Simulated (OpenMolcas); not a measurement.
# [BH2F2]− (SMILES F[BH2-]F) at B86PBE/3-21G (RICD fitting, time step au 20)

We compute a short trajectory of [BH2F2]−. 

The calculation is run with OpenMolcas 26.06.

4 further runs of the same task are left out: 4 set aside as unsound or not needed.

## 1. The structure to begin with

The species is [BH2F2]− (5 atoms), meant as a singlet with charge -1. SMILES: `F[BH2-]F`. Geometry: relaxed at GFN2-xTB. The run starts from this shape.

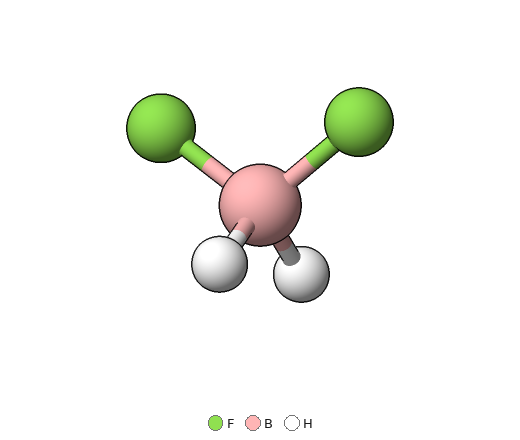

Viewed from a chosen angle; fluorine green, boron pink, hydrogen white.

## 2. Molecular dynamics at B86PBE/3-21G (RICD fitting, time step au 20)

Contents of mol.input:

```
&GATEWAY
 Coord
 5
 angstrom
 F       -1.176970       0.624500       0.383180
 B        0.033530       0.014270      -0.056090
 F        0.407580      -0.947330       0.926670
 H       -0.171950      -0.560090      -1.118950
 H        0.907810       0.868650      -0.134810
 Basis = 3-21G
 Group = NoSym
 RICD
 aCD
>>> EXPORT MOLCAS_MAXITER=10
>>> Do While

&SEWARD

&SCF
 Charge = -1
 KSDFT = B86PBE
 S-GEK
 PrOrbitals = 0

&ALASKA

&DYNAMIX
 VelVer
 DT = 20
 Velo = 3
 Ther = 0
 Temp = 300
>>> EndDo
```

Started as:

```sh
export MOLCAS_MEM=1860
pymolcas mol.input > mol.log
```

Log:

```text
--- Start Module: gateway ---

                                              &GATEWAY

                       available to each process: 1.9 GB of memory, 1 thread

++    Symmetry information:
      ---------------------

                    Character Table for C1

                             E
                    a        1  x, y, xy, Rz, z, xz, Ry, yz, Rx, I
--

++    Basis set information:
      ----------------------

      Basis set label: F.3-21G.........

      Electronic valence basis set:
      ------------------
      Associated Effective Charge   9.000000 au
      Associated Actual Charge      9.000000 au
      Nuclear Model: Point charge

      Shell  nPrim  nBasis  Cartesian Spherical Contaminant
         s       6       3        X
         p       3       2        X

      Basis set label: B.3-21G.........

      Electronic valence basis set:
      ------------------
      Associated Effective Charge   5.000000 au
      Associated Actual Charge      5.000000 au
      Nuclear Model: Point charge

      Shell  nPrim  nBasis  Cartesian Spherical Contaminant
         s       6       3        X
         p       3       2        X

      Basis set label: F.3-21G.........

      Electronic valence basis set:
      ------------------
      Associated Effective Charge   9.000000 au
      Associated Actual Charge      9.000000 au
      Nuclear Model: Point charge

      Shell  nPrim  nBasis  Cartesian Spherical Contaminant
         s       6       3        X
         p       3       2        X

      Basis set label: H.3-21G.........

      Electronic valence basis set:
      ------------------
      Associated Effective Charge   1.000000 au
      Associated Actual Charge      1.000000 au
      Nuclear Model: Point charge

      Shell  nPrim  nBasis  Cartesian Spherical Contaminant
         s       3       2        X
--

++    Molecular structure info:
      -------------------------

                    ************************************************
                    **** Cartesian Coordinates / bohr, angstrom ****
                    ************************************************

     Center  Label                x              y              z                     x              y              z
        1      F1              -2.224151       1.180134       0.724105             -1.176970       0.624500       0.383180
        2      B2               0.063363       0.026966      -0.105995              0.033530       0.014270      -0.056090
        3      F3               0.770215      -1.790194       1.751153              0.407580      -0.947330       0.926670
        4      H4              -0.324938      -1.058417      -2.114509             -0.171950      -0.560090      -1.118950
        5      H5               1.715512       1.641511      -0.254754              0.907810       0.868650      -0.134810

                    ***************************************
                    *    InterNuclear Distances / bohr    *
                    ***************************************

               1 F1            2 B2            3 F3            4 H4            5 H5
    1 F1       0.000000
    2 B2       2.692876        0.000000
    3 F3       4.340956        2.692714        0.000000
    4 H4       4.083607        2.315807        4.083895        0.000000
    5 H5       4.085582        2.314839        4.085810        3.861572        0.000000

                    *******************************************
                    *    InterNuclear Distances / angstrom    *
                    *******************************************

               1 F1            2 B2            3 F3            4 H4            5 H5
    1 F1       0.000000
    2 B2       1.425008        0.000000
    3 F3       2.297135        1.424923        0.000000
    4 H4       2.160952        1.225472        2.161104        0.000000
    5 H5       2.161997        1.224960        2.162118        2.043456        0.000000

                    **************************************
                    *    Valence Bond Angles / degree    *
                    **************************************
                          Atom centers                 Phi
                      1 F1       2 B2       3 F3       107.42
                      1 F1       2 B2       4 H4       109.00
                      1 F1       2 B2       5 H5       109.11
                      3 F3       2 B2       4 H4       109.02
                      3 F3       2 B2       5 H5       109.13
                      4 H4       2 B2       5 H5       113.01
--

            Nuclear Potential Energy             65.47334707 au

--- Stop Module: gateway /rc=_RC_ALL_IS_WELL_ ---

>>> EXPORT MOLCAS_MAXITER = 10

--- Start Module: seward ---

                                              &SEWARD

                       available to each process: 1.9 GB of memory, 1 thread

               SEWARD will generate:
                  Multipole Moment integrals up to order  2
                  Kinetic Energy integrals
                  Nuclear Attraction integrals (point charge)
                  One-Electron Hamiltonian integrals
                  Velocity integrals
                  Orbital angular momentum around ( -0.5002  -0.2098   0.8520 )
                  Velocity quadrupole around ( -0.5002  -0.2098   0.8520 )
                  RI decomposed two-electron repulsion integrals stored Cholesky style
                   - aCD auxiliary basis
                   - CD Threshold:   1.00E-04

                   Integrals are discarded if absolute value <: 1.00E-14
                   Integral cutoff threshold is set to       <: 1.00E-16

[... 29 lines left out ...]
      Nuclear repulsion energy =   65.47334707
[... 71 lines left out ...]
++ Convergence information
                                   B86PBE     iterations: Energy and convergence statistics
[... 20 lines left out ...]
       Convergence after  12 Macro Iterations
[... 3 lines left out ...]
 *                                             SCF/KS-DFT Program, Final results                                             *
 *                                                       Final Results                                                       *
[... 36 lines left out ...]
      Dipole Moment (debye):
[... 93 lines left out ...]
     Total Energy        -2.245795191532E+02 a.u.
[... 57 lines left out ...]
     Final Energy at time     20.0
[... 4 lines left out ...]
     Total Energy        -2.245795181184E+02 a.u.
[... 57 lines left out ...]
     Final Energy at time     40.0
[... 4 lines left out ...]
     Total Energy        -2.245795183139E+02 a.u.
[... 57 lines left out ...]
     Final Energy at time     60.0
[... 4 lines left out ...]
     Total Energy        -2.245795194751E+02 a.u.
[... 57 lines left out ...]
     Final Energy at time     80.0
[... 4 lines left out ...]
     Total Energy        -2.245795211257E+02 a.u.
[... 57 lines left out ...]
     Final Energy at time    100.0
[... 4 lines left out ...]
     Total Energy        -2.245795227288E+02 a.u.
[... 57 lines left out ...]
     Final Energy at time    120.0
[... 4 lines left out ...]
     Total Energy        -2.245795238217E+02 a.u.
[... 57 lines left out ...]
     Final Energy at time    140.0
[... 4 lines left out ...]
     Total Energy        -2.245795241065E+02 a.u.
[... 30 lines left out ...]
--- Stop Module: dynamix /rc=_RC_CONTINUE_LOOP_ ---

>>> END DO

--- Start Module: seward ---
--- Stop Module: seward /rc=_RC_ALL_IS_WELL_ ---

--- Start Module: scf ---
--- Stop Module: scf /rc=_RC_ALL_IS_WELL_ ---
--- Module scf spent 1 second ---

--- Start Module: alaska ---
--- Stop Module: alaska /rc=_RC_ALL_IS_WELL_ ---

--- Start Module: dynamix ---

       Velocities      (time    160.0 a.u.):
 ----------------------------------------------------------------------------------------------
       No. Atom    X          Y          Z        Mass       F(x)         F(y)         F(z)
 ----------------------------------------------------------------------------------------------
         1  F  -0.000132   0.000257   0.000070  3.46E+04 -8.41455E-03 -1.53704E-03 -3.46944E-03
         2  B   0.000065  -0.000097  -0.000042  2.01E+04 -3.67619E-03  3.45403E-02  8.16538E-03
         3  F   0.000094   0.000211   0.000115  3.46E+04  6.04164E-03 -2.89438E-02  1.65073E-02
         4  H   0.000288  -0.000010  -0.001094  1.84E+03  4.98869E-03  1.94231E-04 -4.83392E-03
         5  H   0.000572   0.000717   0.000962  1.84E+03  1.06042E-03 -4.25371E-03 -1.63693E-02
 ----------------------------------------------------------------------------------------------

     Final Energy at time    160.0
     ============================

     Kinetic energy       5.640885151236E-03 a.u.
     Potential Energy    -2.245851643576E+02 a.u.
     Total Energy        -2.245795234725E+02 a.u.

       Old Coordinates (time    160.0 a.u.):
 ----------------------------------------------------------------------------------------------
       No. Atom    X          Y          Z        Mass       F(x)         F(y)         F(z)
 ----------------------------------------------------------------------------------------------
         1  F  -2.240504   1.220335   0.735496  3.46E+04 -8.41455E-03 -1.53704E-03 -3.46944E-03
         2  B   0.076182  -0.004331  -0.118516  2.01E+04 -3.67619E-03  3.45403E-02  8.16538E-03
         3  F   0.782767  -1.746727   1.763139  3.46E+04  6.04164E-03 -2.89438E-02  1.65073E-02
         4  H  -0.305149  -1.041801  -2.205532  1.84E+03  4.98869E-03  1.94231E-04 -4.83392E-03
         5  H   1.765511   1.747046  -0.004562  1.84E+03  1.06042E-03 -4.25371E-03 -1.63693E-02
 ----------------------------------------------------------------------------------------------

     Molecular Dynamics specifications (time =    160.0 a.u.)
     ==========================================

     Kinetic energy         5.6409E-03 a.u.
     Total linear momentum  2.2491E+01 a.u.
     RMS deviation          1.5740E-02 bohr

       New Coordinates (time    180.0 a.u.):
 ----------------------------------------------------------------------------------------------
       No. Atom    X          Y          Z        Mass       F(x)         F(y)         F(z)
 ----------------------------------------------------------------------------------------------
         1  F  -2.243188   1.225474   0.736885  3.46E+04 -8.41455E-03 -1.53704E-03 -3.46944E-03
         2  B   0.077441  -0.005923  -0.119278  2.01E+04 -3.67619E-03  3.45403E-02  8.16538E-03
         3  F   0.784690  -1.742669   1.765526  3.46E+04  6.04164E-03 -2.89438E-02  1.65073E-02
         4  H  -0.298854  -1.041983  -2.227936  1.84E+03  4.98869E-03  1.94231E-04 -4.83392E-03
         5  H   1.777068   1.760930   0.012894  1.84E+03  1.06042E-03 -4.25371E-03 -1.63693E-02
 ----------------------------------------------------------------------------------------------

--- Stop Module: dynamix /rc=_RC_CONTINUE_LOOP_ ---

>>> END DO

--- Start Module: seward ---
--- Stop Module: seward /rc=_RC_ALL_IS_WELL_ ---

--- Start Module: scf ---
--- Stop Module: scf /rc=_RC_ALL_IS_WELL_ ---
--- Module scf spent 1 second ---

--- Start Module: alaska ---
--- Stop Module: alaska /rc=_RC_ALL_IS_WELL_ ---

--- Start Module: dynamix ---

       Velocities      (time    180.0 a.u.):
 ----------------------------------------------------------------------------------------------
       No. Atom    X          Y          Z        Mass       F(x)         F(y)         F(z)
 ----------------------------------------------------------------------------------------------
         1  F  -0.000136   0.000256   0.000068  3.46E+04 -6.70111E-03 -2.98551E-03 -4.59784E-03
         2  B   0.000061  -0.000061  -0.000035  2.01E+04 -3.56148E-03  3.69300E-02  7.22175E-03
         3  F   0.000098   0.000194   0.000124  3.46E+04  5.60291E-03 -2.93529E-02  1.58610E-02
         4  H   0.000344  -0.000001  -0.001128  1.84E+03  5.34344E-03  1.48908E-03 -1.44283E-03
         5  H   0.000574   0.000661   0.000780  1.84E+03 -6.83761E-04 -6.08068E-03 -1.70421E-02
 ----------------------------------------------------------------------------------------------

     Final Energy at time    180.0
     ============================

     Kinetic energy       5.250702405252E-03 a.u.
     Potential Energy    -2.245847726837E+02 a.u.
     Total Energy        -2.245795219813E+02 a.u.

       Old Coordinates (time    180.0 a.u.):
 ----------------------------------------------------------------------------------------------
       No. Atom    X          Y          Z        Mass       F(x)         F(y)         F(z)
 ----------------------------------------------------------------------------------------------
         1  F  -2.243188   1.225474   0.736885  3.46E+04 -6.70111E-03 -2.98551E-03 -4.59784E-03
         2  B   0.077441  -0.005923  -0.119278  2.01E+04 -3.56148E-03  3.69300E-02  7.22175E-03
         3  F   0.784690  -1.742669   1.765526  3.46E+04  5.60291E-03 -2.93529E-02  1.58610E-02
         4  H  -0.298854  -1.041983  -2.227936  1.84E+03  5.34344E-03  1.48908E-03 -1.44283E-03
         5  H   1.777068   1.760930   0.012894  1.84E+03 -6.83761E-04 -6.08068E-03 -1.70421E-02
 ----------------------------------------------------------------------------------------------

     Molecular Dynamics specifications (time =    180.0 a.u.)
     ==========================================

     Kinetic energy         5.2507E-03 a.u.
     Total linear momentum  2.2491E+01 a.u.
     RMS deviation          1.4906E-02 bohr

       New Coordinates (time    200.0 a.u.):
 ----------------------------------------------------------------------------------------------
       No. Atom    X          Y          Z        Mass       F(x)         F(y)         F(z)
 ----------------------------------------------------------------------------------------------
         1  F  -2.245949   1.230579   0.738221  3.46E+04 -6.70111E-03 -2.98551E-03 -4.59784E-03
         2  B   0.078629  -0.006780  -0.119897  2.01E+04 -3.56148E-03  3.69300E-02  7.22175E-03
         3  F   0.786678  -1.738950   1.768095  3.46E+04  5.60291E-03 -2.93529E-02  1.58610E-02
         4  H  -0.291396  -1.041840  -2.250654  1.84E+03  5.34344E-03  1.48908E-03 -1.44283E-03
         5  H   1.788477   1.773491   0.026639  1.84E+03 -6.83761E-04 -6.08068E-03 -1.70421E-02
 ----------------------------------------------------------------------------------------------

--- Stop Module: dynamix /rc=_RC_ALL_IS_WELL_ ---

>>> END DO

.##################.
.# Happy landing! #.
.##################.

    Timing: Wall=24.95 User=19.64 System=5.03
```

Run time: 26 s. Hardware: 1 thread of Arm Neoverse V1, shared host.

Steps, from the record of the run:

| step | potential energy change (eV) |
| --- | --- |
| 0 | 0.0000 |
| 1 | 0.0087 |
| 2 | 0.0163 |
| 3 | 0.0227 |
| 4 | 0.0286 |
| 5 | 0.0346 |
| 6 | 0.0413 |
| 7 | 0.0493 |
| 8 | 0.0587 |
| 9 | 0.0694 |

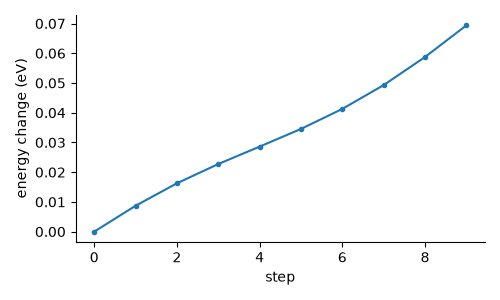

Energy along the run.

## 3. Summary of results

Level: B86PBE/3-21G (RICD fitting, time step au 20).

| quantity | value |
| --- | --- |
| potential energy of the last frame | -224.58477 Eh |

Mulliken charges run from -0.37 on F1 to +0.23 on B2; they depend strongly on the basis.
